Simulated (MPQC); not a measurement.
# AlH2I (SMILES [H][Al]([H])[I]) at B3LYP5/3-21G

Aim: the vertical electron affinity of AlH2I at B3LYP5/3-21G, from 2 runs. 

Program for the calculation: MPQC 2.3.1.

3 further runs of the same task are left out: 1 that didn't finish, 2 set aside as unsound or not needed.

**1. Starting point**

The species is AlH2I (4 atoms), meant as a singlet with charge 0. As SMILES, `[H][Al]([H])[I]`. Geometry: a GFN2-xTB relaxation, a rough one for these elements and not checked as a minimum.

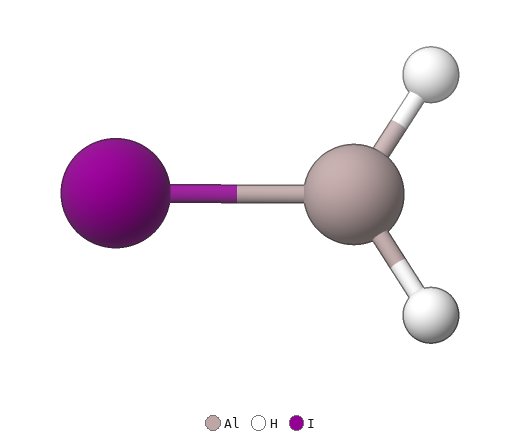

The structure, seen from a chosen angle (aluminium light grey, hydrogen white, iodine purple).

**2. Energy and gradient at B3LYP5/3-21G**

Contents of run.in:

```
% AlH2I
molecule<Molecule>: (
  symmetry = c1
  unit = angstrom
  { atoms geometry } = {
    Al [ 0.113430       0.189630       0.001250 ]
    H  [ 1.649170       0.216880       0.010570 ]
    H  [ -0.589150       1.555320      -0.022240 ]
    I  [ -1.173450      -1.961840       0.010420 ]
  }
)
basis<GaussianBasisSet>: (
  name = "3-21G"
  molecule = $:molecule
  basisdir = "."
  puream = yes
)
mpqc: (
  checkpoint = no
  savestate = no
  restart = no
  do_energy = yes
  do_gradient = yes
  optimize = no
  mole<CLKS>: (
    molecule = $:molecule
    basis = $:basis
    total_charge = 0
    memory = 1000000000
    print_evals = yes
    maxiter = 100
    functional<SumDenFunctional>: (
      a0 = 0.2
      coefs = [ 0.8 0.72 0.19 0.81 ]
      funcs: [ <SlaterXFunctional>: () <Becke88XFunctional>: () <VWN5LCFunctional>: () <LYPCFunctional>: () ]
    )
    integrator<RadialAngularIntegrator>: ( grid = coarse )
  )
)
```

The basis set 3-21G is read from a file made from the Basis Set Exchange's data (not shown).

The run is started by

```console
$ mpqc run.in > run.out
```

Standard output, shortened:

```text
MPQC: Massively Parallel Quantum Chemistry
[...]
  CLSCF::init: total charge = 0
[...]
  nbasis = 48
[...]
  WARNING: BeckeIntegrationWeight usually uses the atomic maximum
           probability radius, however this is not available for
[...]
  Integrated electron density error = -0.000064895976
  iter     1 energy = -7129.5841909588 delta = 4.11334e-01
[...]
  Integrated electron density error = -0.000045641201
  iter     9 energy = -7132.0737312991 delta = 1.36175e-05
  Integrated electron density error = -0.000045641481
  iter    10 energy = -7132.0737312973 delta = 2.65727e-06
  Integrated electron density error = -0.000045641375
  iter    11 energy = -7132.0737312971 delta = 3.89781e-07
[...]
  LUMO is    35   A =  -0.078419
  total scf energy = -7132.0737312971
[...]
  Integrated electron density error = -0.000045646139
  Total Gradient:
[...]
Value of the MolecularEnergy: -7132.0737312971
  Gradient of the MolecularEnergy:
      1    0.0002008023
      2    0.0001530607
      3    0.0001508937
      4   -0.0185247088
      5    0.0052290833
      6   -0.0002621780
      7    0.0133714837
      8   -0.0138114185
      9    0.0002102503
     10    0.0049524229
     11    0.0084292744
     12   -0.0000989660
[...]
        symmetry = c1
[...]
```

It took 11 s on 1 thread of Intel Xeon at 2.50GHz (Skylake/Cascade Lake), shared host; peak memory 0.39 GiB.

**3. The doublet anion**

Contents of mol.in:

```
molecule<Molecule>: (
   symmetry = c1
   unit = angstrom
   { atoms geometry } = {
      Al [ 0.113430     0.189630     0.001250 ]
      H  [ 1.649170     0.216880     0.010570 ]
      H  [ -0.589150     1.555320    -0.022240 ]
      I  [ -1.173450    -1.961840     0.010420 ]
   }
)
basis<GaussianBasisSet>: (
   name = "3-21G"
   molecule = $:molecule
   basisdir = "."
   puream = yes
)
mpqc: (
   checkpoint = no
   savestate = no
   restart = no
   do_energy = yes
   do_gradient = yes
   optimize = no
   mole<UKS>: (
      molecule = $:molecule
      basis = $:basis
      total_charge = -1
      multiplicity = 2
      memory = 1000000000
      print_evals = yes
      maxiter = 100
      functional<SumDenFunctional>: (
         a0 = 0.2
         coefs = [ 0.8 0.72 0.19 0.81 ]
         funcs: [ <SlaterXFunctional>: () <Becke88XFunctional>: () <VWN5LCFunctional>: () <LYPCFunctional>: () ]
      )
      integrator<RadialAngularIntegrator>: ( grid = coarse )
   )
)
```

The basis set 3-21G is read from a file made from the Basis Set Exchange's data (not shown).

The run is started by

```console
$ mpqc -o mol.out mol.in
```

Standard output:

```text
MPQC: Massively Parallel Quantum Chemistry
[...]
  USCF::init: total charge = -1
[...]
  WARNING: BeckeIntegrationWeight usually uses the atomic maximum
           probability radius, however this is not available for
[...]
  Integrated electron density error = -0.000034476100
  iter     1 energy = -7130.2890210697 delta = 4.16260e-01
[...]
  Integrated electron density error = -0.000114896866
  iter    35 energy = -7132.0806021818 delta = 1.65770e-08
  Integrated electron density error = -0.000114896862
  iter    36 energy = -7132.0806021819 delta = 1.29863e-08
  Integrated electron density error = -0.000114896861
  iter    37 energy = -7132.0806021819 delta = 1.03356e-08
[...]
  <S^2>      = 0.752917
  total scf energy = -7132.0806021819
[...]
  Integrated electron density error = -0.000114899338
  Total Gradient:
[...]
Value of the MolecularEnergy: -7132.0806021819
  Gradient of the MolecularEnergy:
      1   -0.0099655873
      2   -0.0168515616
      3   -0.0003190631
      4   -0.0231437788
      5    0.0062523499
      6   -0.0001068789
      7    0.0164613279
      8   -0.0173831576
      9    0.0004783533
     10    0.0166480383
     11    0.0279823693
     12   -0.0000524113
[...]
        symmetry = c1
[...]
        nbasis = 48
[...]
      nalpha = 35
      nbeta = 34
[...]
```

It took 39 s on 1 thread of Intel Xeon at 2.50GHz (Skylake/Cascade Lake), shared host; peak memory 0.39 GiB.

**4. Results**

Level: B3LYP5/3-21G.

```
                                         quantity           value
                      singlet AlH2I: total energy  -7132.07373 Eh
                       singlet AlH2I: HOMO energy        -7.19 eV
                       singlet AlH2I: LUMO energy        -2.13 eV
                     singlet AlH2I: HOMO–LUMO gap         5.06 eV
          singlet AlH2I: largest force on an atom      0.990 eV/Å
                      doublet anion: total energy  -7132.08060 Eh
                              doublet anion: ⟨S²⟩           0.753
          doublet anion: largest force on an atom      1.674 eV/Å
vertical electron affinity (to the doublet anion)        0.187 eV
```

What this shows: At fixed nuclei the extra electron is bound by 0.19 eV (18.0 kJ/mol). The basis has no diffuse functions, so the error can be as large as this value. The largest force (singlet AlH2I) is 0.99 eV/Å: the shape isn't a stationary point for this species at this level. Relativity is left out (singlet AlH2I) although the molecule holds a heavy atom. Relativity is left out (doublet anion) although the molecule holds a heavy atom.
